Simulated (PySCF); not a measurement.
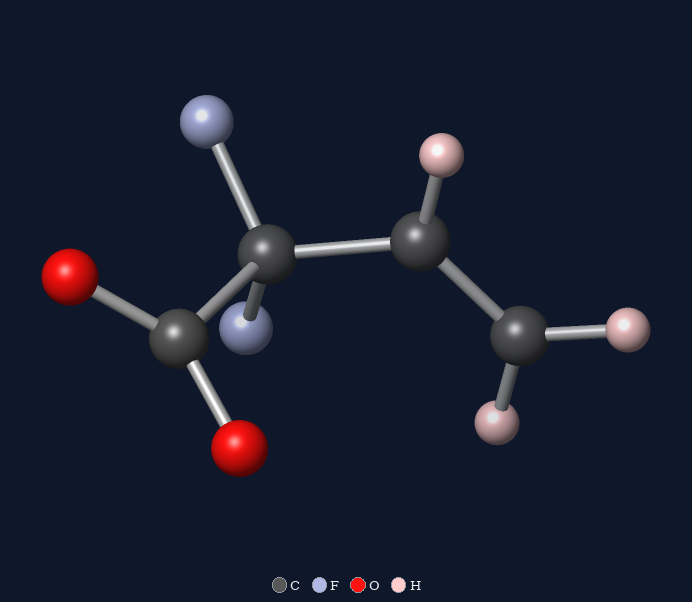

Charge −1, singlet. Geometry: an image of a reaction path computed with GFN2-xTB, not a minimum. Properties computed with PBE0/pcSseg-1, gas phase (PySCF 2.14.0).

Q: Give the HOMO energy (Kohn–Sham orbital) at this level.

A: −1.57 eV.

The PBE0/pcSseg-1 NMR shielding run behind this (11 atoms in its input) took 13 s (wall time) on one thread of Arm Neoverse V1, with a peak memory of 0.72 GiB. The host was shared with other jobs, which can slow a run.
